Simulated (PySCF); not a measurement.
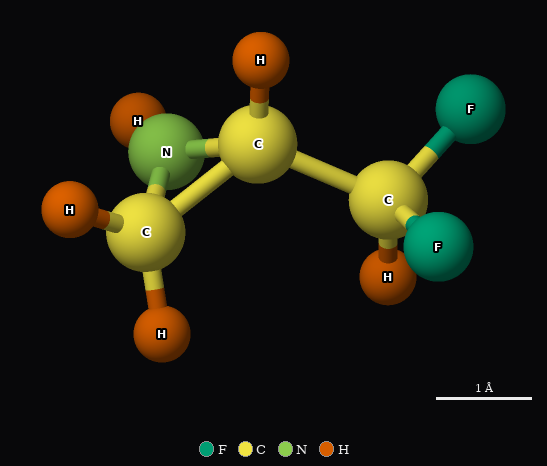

The structure as given in the input (ball-and-stick view, seen at a tilt). Bond lengths as drawn: C–C 1.50 to 1.52 Å, C–F 1.36 Å, C–H 1.09 to 1.10 Å, C–N 1.40 Å and H–N 0.99 Å.

## Run report: C$_{3}$H$_{5}$F$_{2}$N, saddle-point search

The run: saddle-point search of C$_{3}$H$_{5}$F$_{2}$N. Method and program: PBE0-D3(BJ)/def2-SVP saddle search from the GFN2-xTB point and Hessian, gas phase (PySCF 2.14.0).

## Input
```
{"job": {"xc": "PBE0", "basis": "def2-SVP", "kind": "refine"}, "charge": 0, "multiplicity": 1}
F      2.008083    -0.689864     0.748955
C      1.317986     0.017712    -0.181773
F      2.066435     1.120671    -0.438186
C     -0.052821     0.405468     0.338983
C     -1.153475    -0.617665     0.301536
N     -1.118179     0.487035    -0.558427
H      1.273918    -0.581668    -1.103722
H      0.004862     1.103616     1.175590
H     -1.875194    -0.625673     1.115783
H     -0.932783    -1.605990    -0.098773
H     -1.538832     0.986357    -1.299965
```

The first line tells a small driver script what to run in PySCF; the rest is the geometry in Å.

Run on 1 CPU thread, shared host.

Run as:
```bash
OMP_NUM_THREADS=1 python <driver script> task.json out
```

## Output
```
step      E/eV     max force
  0    -10096.39416   1.0818
  1    -10096.43503   0.2104
  2    -10096.43563   0.4152
  3    -10096.43830   0.0725
  4    -10096.43896   0.1848
  5    -10096.43912   0.0284
  6    -10096.43969   0.0352
  7    -10096.43984   0.0217
  8    -10096.43986   0.0151
  9    -10096.43986   0.0135
```

## Trajectory as extended XYZ (Å, eV, eV/Å), 10 frames, from step=0 to step=9
```
11
Properties=species:S:1:pos:R:3:forces:R:3 step=0 energy=-10096.39416
F     2.0081   -0.6899    0.7490   -0.2380   0.0230   0.0310
C     1.3180    0.0177   -0.1818    0.2870   0.0920   0.3280
F     2.0664    1.1207   -0.4382   -0.2910   0.0360  -0.0570
C    -0.0528    0.4055    0.3390    0.4180  -0.0580  -0.6410
C    -1.1535   -0.6177    0.3015   -0.1630   0.4040  -0.4300
N    -1.1182    0.4870   -0.5584    0.5600  -0.5560   0.7400
H     1.2739   -0.5817   -1.1037   -0.2060  -0.0710  -0.1090
H     0.0049    1.1036    1.1756    0.0460   0.1940   0.3910
H    -1.8752   -0.6257    1.1158   -0.2220  -0.0200   0.4170
H    -0.9328   -1.6060   -0.0988    0.1420  -0.4480  -0.1250
H    -1.5388    0.9864   -1.3000   -0.3320   0.4030  -0.5440
11
Properties=species:S:1:pos:R:3:forces:R:3 step=1 energy=-10096.43503
F     2.0257   -0.6214    0.7944   -0.0350   0.1080  -0.0980
C     1.3201    0.0123   -0.1720   -0.0360   0.0540  -0.0620
F     2.0145    1.1261   -0.5235   -0.0680  -0.1860   0.0710
C    -0.0396    0.3979    0.3421    0.0540   0.0620   0.0400
C    -1.1604   -0.6165    0.2723   -0.0400  -0.0080   0.0120
N    -1.1016    0.5072   -0.5495    0.0760  -0.0260  -0.0030
H     1.2442   -0.6451   -1.0604    0.0350   0.0340   0.0820
H     0.0179    1.0643    1.2225    0.0080  -0.0360  -0.0260
H    -1.8712   -0.6397    1.1134   -0.0070  -0.0010   0.0080
H    -0.9355   -1.6143   -0.1392    0.0070  -0.0150  -0.0290
H    -1.5141    1.0291   -1.3000    0.0050   0.0150   0.0030
11
Properties=species:S:1:pos:R:3:forces:R:3 step=2 energy=-10096.43563
F     2.0679   -0.5351    0.8222   -0.2000   0.0750  -0.2530
C     1.3098    0.0078   -0.1692    0.3970  -0.0110   0.1210
F     1.9738    1.1112   -0.6084   -0.1930  -0.2030   0.0410
C    -0.0392    0.3884    0.3628   -0.0240  -0.0260  -0.1390
C    -1.1664   -0.6195    0.2570    0.0250   0.1180  -0.1020
N    -1.0905    0.5262   -0.5377    0.0320  -0.1090   0.1610
H     1.2341   -0.7146   -1.0085    0.0330   0.1210   0.1250
H     0.0240    1.0306    1.2571   -0.0140   0.0240   0.0370
H    -1.8847   -0.6586    1.0893   -0.0400  -0.0040   0.0270
H    -0.9433   -1.6059   -0.1834    0.0010  -0.0080   0.0130
H    -1.4854    1.0696   -1.2813   -0.0160   0.0230  -0.0320
11
Properties=species:S:1:pos:R:3:forces:R:3 step=3 energy=-10096.43830
F     2.0412   -0.5857    0.7995    0.0400  -0.0250   0.0550
C     1.3159    0.0112   -0.1709   -0.0550  -0.0080  -0.0050
F     1.9936    1.1171   -0.5564    0.0250   0.0470  -0.0240
C    -0.0388    0.3943    0.3509    0.0070  -0.0060   0.0010
C    -1.1634   -0.6171    0.2664   -0.0050  -0.0090   0.0010
N    -1.0952    0.5139   -0.5442    0.0020   0.0160  -0.0070
H     1.2406   -0.6701   -1.0373   -0.0070  -0.0160  -0.0130
H     0.0206    1.0501    1.2376    0.0000  -0.0020   0.0000
H    -1.8784   -0.6466    1.1040   -0.0050   0.0010  -0.0040
H    -0.9377   -1.6113   -0.1555   -0.0030   0.0000  -0.0070
H    -1.4983    1.0443   -1.2940    0.0010   0.0030   0.0030
11
Properties=species:S:1:pos:R:3:forces:R:3 step=4 energy=-10096.43896
F     2.0718   -0.5423    0.8158   -0.0650   0.0760  -0.1070
C     1.3177    0.0066   -0.1663    0.0680   0.0610  -0.0300
F     1.9663    1.1174   -0.6052   -0.0610  -0.1560   0.0780
C    -0.0367    0.3836    0.3598    0.0000   0.0200   0.0270
C    -1.1696   -0.6181    0.2577   -0.0020   0.0140  -0.0030
N    -1.0886    0.5231   -0.5380    0.0210  -0.0250   0.0080
H     1.2423   -0.7056   -1.0094    0.0310   0.0180   0.0340
H     0.0230    1.0293    1.2541    0.0000  -0.0090  -0.0020
H    -1.8902   -0.6522    1.0906    0.0040  -0.0010  -0.0020
H    -0.9512   -1.6083   -0.1769   -0.0010  -0.0020  -0.0040
H    -1.4846    1.0665   -1.2823    0.0050   0.0040   0.0000
11
Properties=species:S:1:pos:R:3:forces:R:3 step=5 energy=-10096.43912
F     2.0527   -0.5676    0.8056    0.0090  -0.0070   0.0160
C     1.3160    0.0098   -0.1698   -0.0090  -0.0140   0.0100
F     1.9830    1.1161   -0.5750    0.0090   0.0230  -0.0140
C    -0.0380    0.3903    0.3545    0.0000  -0.0030  -0.0010
C    -1.1658   -0.6175    0.2630   -0.0020  -0.0010  -0.0010
N    -1.0927    0.5177   -0.5415   -0.0010   0.0040  -0.0020
H     1.2418   -0.6845   -1.0264   -0.0040  -0.0050  -0.0020
H     0.0217    1.0418    1.2443    0.0000  -0.0020   0.0020
H    -1.8829   -0.6489    1.0989   -0.0030   0.0000  -0.0030
H    -0.9431   -1.6101   -0.1643   -0.0020   0.0010  -0.0040
H    -1.4928    1.0529   -1.2894    0.0020   0.0050   0.0000
11
Properties=species:S:1:pos:R:3:forces:R:3 step=6 energy=-10096.43969
F     2.0683   -0.5422    0.8127   -0.0020   0.0100  -0.0110
C     1.3167    0.0076   -0.1676    0.0020   0.0100  -0.0110
F     1.9671    1.1149   -0.6019   -0.0120  -0.0300   0.0140
C    -0.0372    0.3848    0.3600    0.0040  -0.0020  -0.0010
C    -1.1691   -0.6180    0.2582    0.0010   0.0010  -0.0030
N    -1.0888    0.5225   -0.5379    0.0010   0.0040   0.0000
H     1.2427   -0.7042   -1.0103    0.0070   0.0090   0.0110
H     0.0231    1.0299    1.2545   -0.0020  -0.0020   0.0000
H    -1.8894   -0.6523    1.0913   -0.0010   0.0000  -0.0020
H    -0.9499   -1.6085   -0.1758    0.0000   0.0020  -0.0010
H    -1.4836    1.0655   -1.2834    0.0030  -0.0030   0.0050
11
Properties=species:S:1:pos:R:3:forces:R:3 step=7 energy=-10096.43984
F     2.0766   -0.5277    0.8159   -0.0110   0.0030  -0.0130
C     1.3168    0.0066   -0.1671    0.0140  -0.0090   0.0140
F     1.9583    1.1127   -0.6149   -0.0020   0.0010  -0.0050
C    -0.0367    0.3817    0.3625   -0.0050   0.0000   0.0010
C    -1.1710   -0.6181    0.2557    0.0010   0.0020  -0.0010
N    -1.0868    0.5251   -0.5361    0.0000  -0.0010   0.0020
H     1.2449   -0.7145   -1.0017    0.0020   0.0060   0.0040
H     0.0238    1.0232    1.2597    0.0000  -0.0020  -0.0020
H    -1.8927   -0.6535    1.0876    0.0010  -0.0010  -0.0020
H    -0.9540   -1.6075   -0.1818    0.0010   0.0010  -0.0010
H    -1.4792    1.0721   -1.2797    0.0010   0.0000   0.0020
11
Properties=species:S:1:pos:R:3:forces:R:3 step=8 energy=-10096.43986
F     2.0785   -0.5241    0.8164    0.0060   0.0010   0.0040
C     1.3170    0.0062   -0.1663   -0.0060   0.0070  -0.0120
F     1.9556    1.1121   -0.6198   -0.0030  -0.0090   0.0080
C    -0.0367    0.3810    0.3637    0.0030   0.0000  -0.0030
C    -1.1713   -0.6182    0.2550    0.0000   0.0000  -0.0010
N    -1.0860    0.5259   -0.5355   -0.0010   0.0000   0.0010
H     1.2447   -0.7172   -0.9988    0.0010   0.0010   0.0000
H     0.0237    1.0216    1.2614   -0.0010   0.0000   0.0020
H    -1.8938   -0.6543    1.0860    0.0000  -0.0010   0.0000
H    -0.9542   -1.6071   -0.1835    0.0000   0.0000   0.0000
H    -1.4774    1.0740   -1.2787    0.0000   0.0000   0.0000
11
Properties=species:S:1:pos:R:3:forces:R:3 step=9 energy=-10096.43986
F     2.0798   -0.5218    0.8171   -0.0070   0.0000  -0.0060
C     1.3169    0.0061   -0.1666    0.0060  -0.0050   0.0110
F     1.9545    1.1116   -0.6209    0.0030   0.0080  -0.0060
C    -0.0366    0.3806    0.3637   -0.0030   0.0000   0.0030
C    -1.1716   -0.6182    0.2546    0.0000   0.0000   0.0000
N    -1.0860    0.5262   -0.5353    0.0000   0.0000  -0.0010
H     1.2454   -0.7188   -0.9978    0.0000   0.0010   0.0000
H     0.0239    1.0206    1.2619    0.0000  -0.0010  -0.0020
H    -1.8940   -0.6544    1.0858    0.0000  -0.0010   0.0000
H    -0.9549   -1.6069   -0.1844    0.0000   0.0000  -0.0010
H    -1.4772    1.0750   -1.2781    0.0000   0.0000   0.0010
```

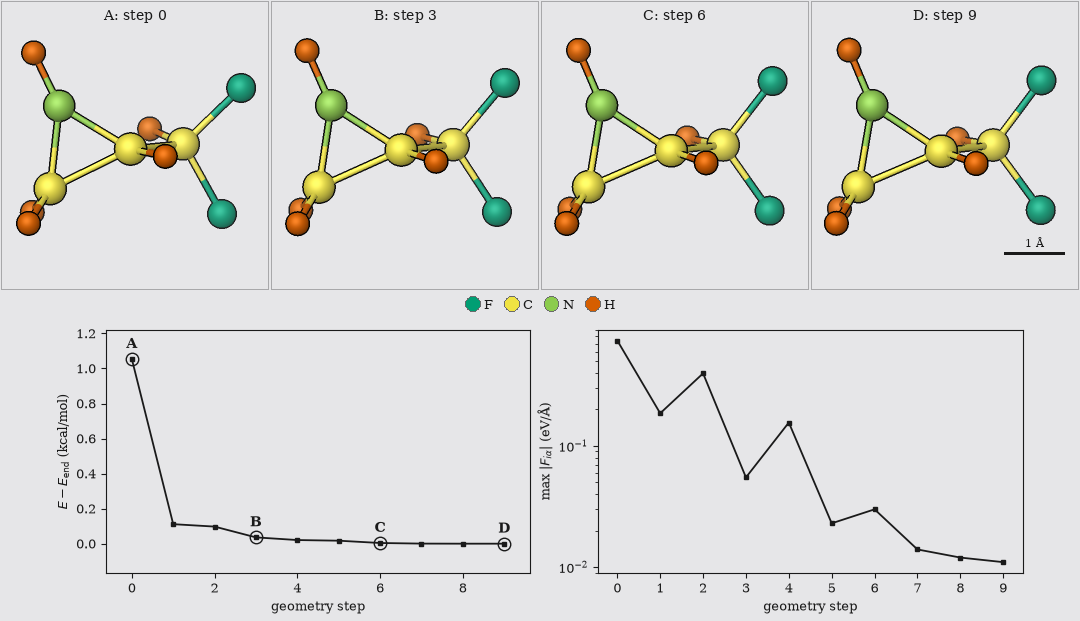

Frames of the saddle-point search (ball-and-stick view, seen at a tilt) above the curves, on which the letters mark them (steps are counted from 0).

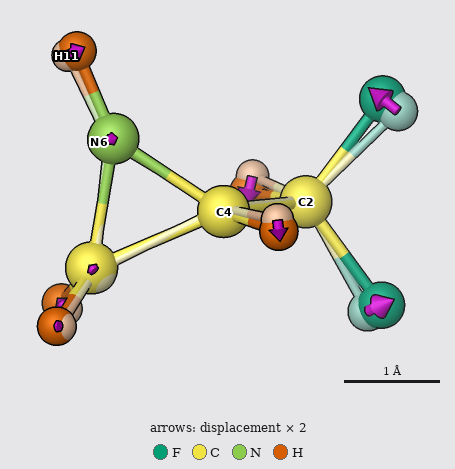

Start (faint) and end (solid) with the displacements as pink arrows, magnified 2 times (ball-and-stick view, seen at a tilt). The two geometries are laid on each other by the best rigid fit. The energy falls by 1.05 kcal/mol in 9 geometry steps. Largest force component: 0.74 eV/Å at the start, 0.011 eV/Å at the end. F3 moves most after the best rigid fit: 0.21 Å. Largest moves by element: F 0.21 Å, H 0.18 Å, N 0.06 Å, C 0.05 Å. Among the contacts that change: C2–C4 1.517 → 1.501 Å, N6–H11 0.988 → 1.003 Å, C4–H8 1.091 → 1.105 Å, C4–C5 1.503 → 1.516 Å. (Atoms are counted from 1 in the order of the input.)

## Results in brief

```csv
quantity,value
outcome,converged
total energy,−371.037324 hartree
wall time,47 s
peak memory,0.54 GiB
```

Hardware used: one thread of Arm Neoverse V2. The machine was shared with other jobs.
